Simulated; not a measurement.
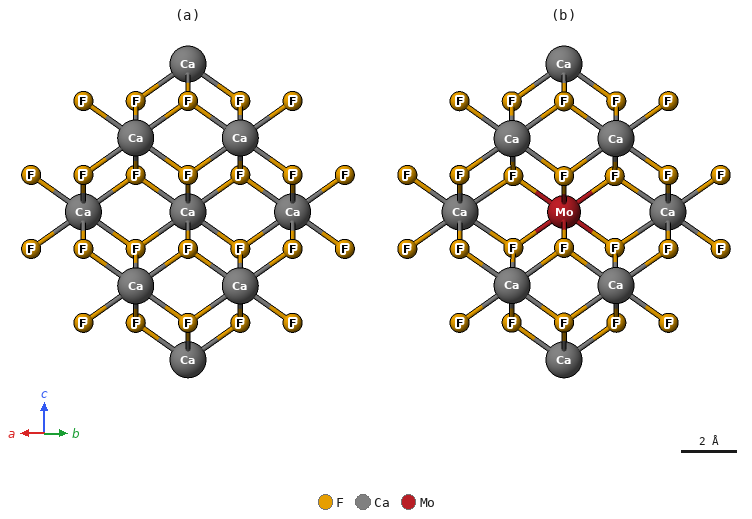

Left: perfect CaF₂. Right: the same region with one point defect, after relaxing the atoms in a supercell of 96 sites. Style: ball-and-stick. Shown: the atoms within 6.0 Å of one point, in a slice 5.0 Å thick across the line of sight, along [110].

Level of theory: DFT, PBEsol, PAW, plane waves. Settings: plane-wave cutoff 420 eV; k-point mesh 1 × 1 × 1; mesh shifted by (0.25, 0.25, 0.25); no spin polarisation. Fermi-Dirac smearing of 0.01 eV. The axes drawn are those of the host's conventional cell.

> What kind of defect was made?

A calcium atom is replaced by molybdenum.

The charge state of the cell is 0.

> What does the relaxation do around it?

In the host the Ca atom has 8 F at 2.35 Å; the Mo atom ends with 8 F at 2.28 Å. Of the host's atoms, a fluorine atom moves furthest from its site, by 0.07 Å.

Run time: the run behind this (96 atoms in its input, 3 SCF iterations) took 4.4 s on one NVIDIA GB200 GPU, with 8 threads of Arm Neoverse V2. The machine was shared, so the time is rough. The program was a development build.
